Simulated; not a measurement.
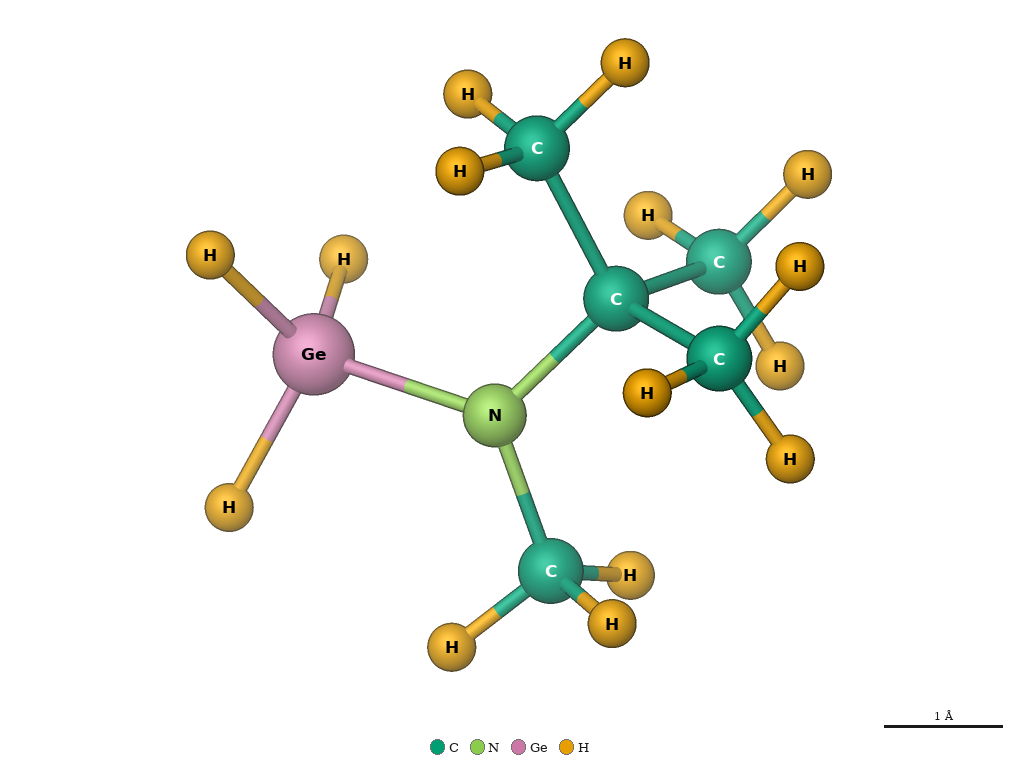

Distant atoms are faded towards the background colour. The geometry was computed by an optimisation with PBE0-D4/def2-TZVP. No frequency run is at hand to confirm it as a minimum. Masses are those of the most abundant isotopes; constants are for the rigid equilibrium geometry.

Q: What kind of rotor is it, and what are its rotational constants in GHz?

A: An asymmetric top (C1): A = 2.71, B = 1.16, C = 1.01 GHz. Ray's parameter κ is −0.82, nearer the prolate limit.

Cost: the PBE0-D4/def2-TZVP relaxation behind this took 63 s (wall time) on one NVIDIA H100 GPU, with 5 threads of AMD EPYC 7R13. Shared host and GPU; development build.
